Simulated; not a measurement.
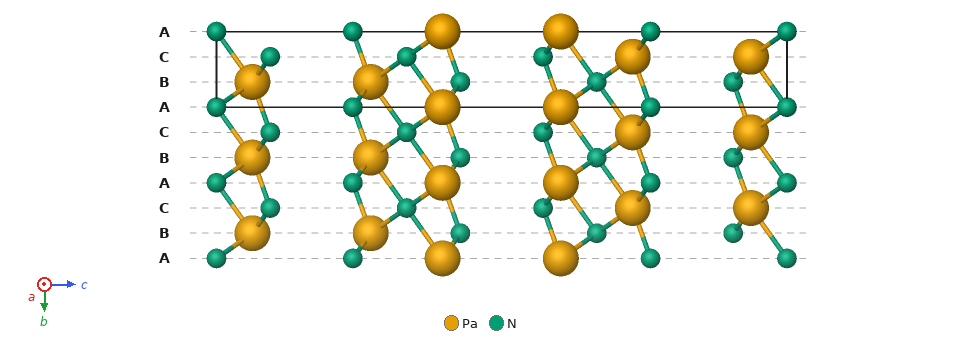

Projection along an edge of the hexagonal mesh, stacking direction c to the right. The dashed lines mark the three columns A (0, 0), B (1/3, 2/3) and C (2/3, 1/3). The sequence starts with the first layer at or above the cell's origin.

The compound is Pa2N3, taken as coordinates from a relaxation in a fixed cell with DFT PBEsol, scalar-relativistic, plane waves, PAW; the starting structure was generated, so it need not be a known form of this composition.

Read off the stacking sequence over one period.

N(A) – Pa(B) – N(C) – N(A) – Pa(B) – N(C) – Pa(A) – N(B) – N(C) – Pa(A) – N(B) – Pa(C) – N(A) – N(B) – Pa(C) (15 layers in 23.43 Å).

How are the N layers alone stacked?

N layers alone: ACACBCBAB, a mixed type, (chh) in Jagodzinski's notation.

Which positions between or in the N layers do the other atoms fill?

Pa: six octahedral sites (per hexagonal cell). Three of the nine gaps between N layers are empty, 3.39 Å wide.

A run of the PBEsol relaxation behind this (5 atoms in its input) took 39 s (wall time) on 4 threads of Arm Neoverse V1, with a peak memory of 0.85 GiB. The host was shared, and the program was a development build.
